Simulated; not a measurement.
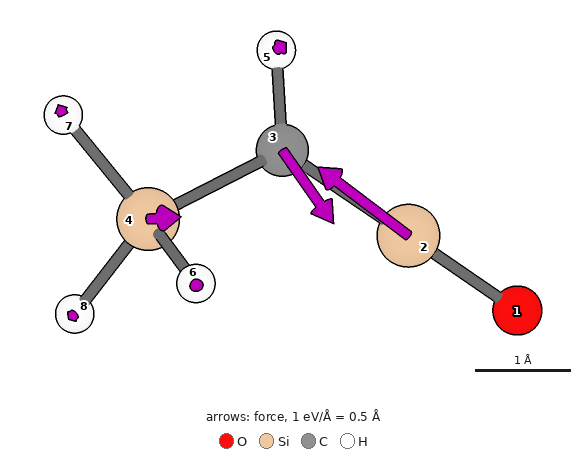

Starting geometry of CH$_{4}$OSi$_{2}$ with the computed forces as purple arrows. A ball-and-stick model, seen at a tilt.

The run was meant to prepare an end point of a later path (hydrogen shift) calculation, from a guessed geometry; whether the relaxed structure still is that end point isn't judged here.

All numbers below come from RKS BHLYP-D4/def2-SVP. Set-up: no spin polarisation; force threshold 0.02 eV/Å; at most 50 steps.

### What follows when this structure is relaxed?

It isn't relaxed: the largest force vector, on Si2, is 2.61 eV/Å. The final displacements have little in common with the starting forces (cosine between the two patterns 0.06). H5 moves most after the best rigid fit: 0.83 Å. Largest moves by element: H 0.83 Å, O 0.71 Å, C 0.35 Å, Si 0.24 Å. Among the contacts that change: Si2–C3 1.752 → 1.676 Å, C3–Si4 1.879 → 1.844 Å, Si4–H7 1.466 → 1.483 Å, Si4–H6 1.472 → 1.485 Å. Among the angles between lasting bonds that change: Si4–C3–H5 116.9° → 121.4°, Si2–C3–Si4 126.0° → 122.1°, C3–Si4–H7 108.3° → 112.0°. Among other motions, groups turn about C3–Si4 by about 55°. Over 13 geometry steps the energy falls by 18.8 kJ/mol. Largest force component: 2.3 eV/Å at the start, 0.015 eV/Å at the end. Cost: 41 s on 2 threads of Arm Neoverse N1, with other jobs on the host, peak memory 0.16 GiB.
